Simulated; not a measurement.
## Sb monolayer: energy less the reference against strain, fitted and tested on a withheld row

System: Sb monolayer, 2 Sb in the cell. From the study “Sb monolayer: modes against uniaxial strain along a, the zigzag direction, with the width clamped”.

Method: DFT PBE, scalar-relativistic, plane waves, PAW; PAW set soft_1. Settings shared by all rows: cutoff 420 eV, 9×9×1 k-mesh. The width is clamped, so the contraction across the strain that a free sheet shows is left out. Spin-orbit coupling is left out, which can matter for the heavy elements here. The starting cell was built on a prototype and not taken from a measurement. Only the zone centre was solved, so an instability at another wavevector cannot show here.

Energies are extrapolated to zero smearing, and E0 is that at rest; the cell is clamped and the atoms are relaxed.

Results; the value marked ? is withheld:

```tsv
strain (%)	energy less the reference (meV/atom)
-3	7.11
-2	3.08
-1	0.75
0	0.00
1	0.72
2	2.83
3	6.23
4	10.84
5	?
```

Fit the rows given and predict the energy less the reference at strain = 5 %.

**Law.** Counted from rest, the energy starts with the square of the strain, and a cubic term holds the first anharmonic part. In symbols, E = c2 x² + c3 x³, x in %, with energy less the reference in meV/atom.

**Fit.** Least squares on 7 rows gives c2 = 0.74114 and c3 = -0.016003.

```tsv
strain (%)	computed	fit	computed − fit
-3	7.11	7.102	0.008
-2	3.08	3.093	-0.013
-1	0.75	0.757	-0.007
1	0.72	0.725	-0.005
2	2.83	2.837	-0.007
3	6.23	6.238	-0.008
4	10.84	10.834	0.006
```

The cubic term is negative, so stretching costs less than compression of the same size.

**Prediction.** At strain = 5 % the law predicts 16.528 meV/atom. The computed value is 16.57 meV/atom, 0.042 above the prediction. The row lies beyond the fitted rows, so this is an extrapolation. The miss is 5.3 times the rms residual of the fit, 0.008.

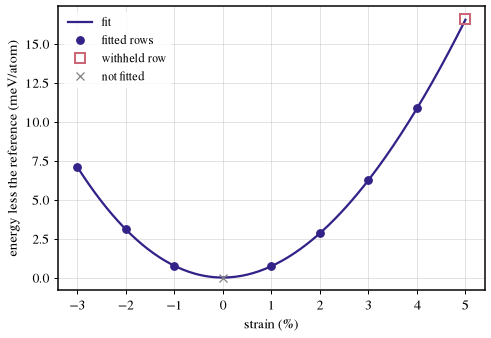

The rows, the fitted law and the withheld row.

Wall times in the study that this comes from, which may hold more runs than are used here (PBE, Sb, 2 atoms, k-mesh 9×9×1, cutoff 420 eV), all on 4 threads of Arm Neoverse V1, shared host:

| run | runs | wall time |
| --- | --- | --- |
| cell relaxation | 2 | 7.7 to 8.2 s each |
| DFPT phonons | 9 | 27 to 36 s each |
| relaxation of atoms | 8 | 11 to 14 s each |

[Logs are printed without paths, hosts, clocks, repeated set-up lines and the standing remarks that a program may print on its own settings, such as how far it seeks lower states.]

[Hosts, paths, dates, database ids (printed as entryN), source tags and the programs' standing remarks are cut or masked in the printed files.]
